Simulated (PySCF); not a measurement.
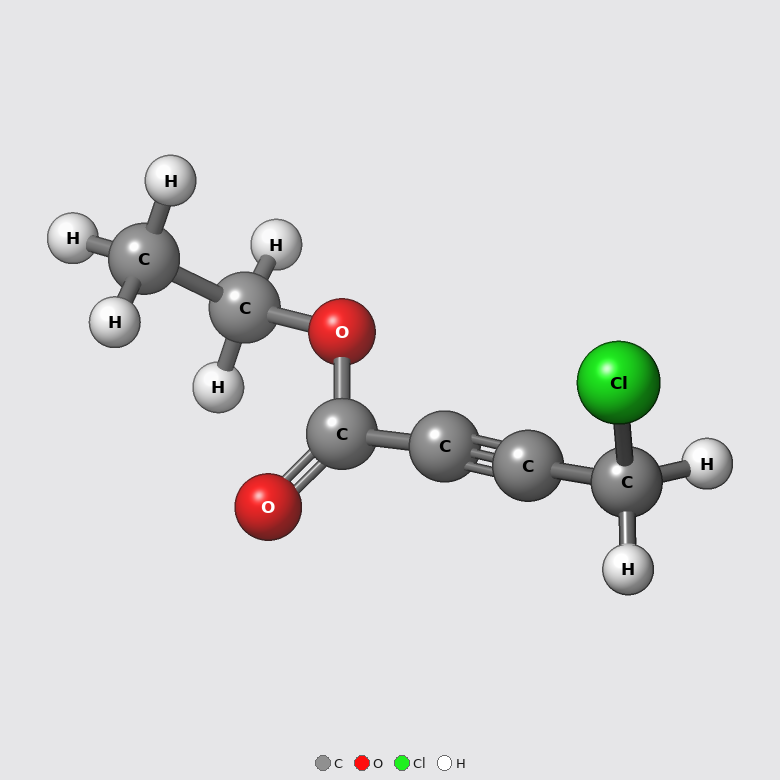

Computed geometry: GFN2-xTB optimisation. No frequency run is at hand to confirm it as a minimum. Method: PBE0/def2-SVPD, gas phase (PySCF 2.14.0). Excitations: vertical, linear response.

Q: Give the HOMO energy (Kohn–Sham orbital) at this level.

A: −8.21 eV.

Q: What is the brightest of the 6 lowest singlets?

A: 5.68 eV.

Q: Estimate the LUMO energy (Kohn–Sham orbital).

A: −1.76 eV.

Q: What is the lowest vertical singlet excitation?

A: 4.64 eV.

Time and hardware: the TDDFT PBE0/def2-SVPD run behind this (16 atoms in its input) took 2.2 min of wall time on one thread (processor not recorded).
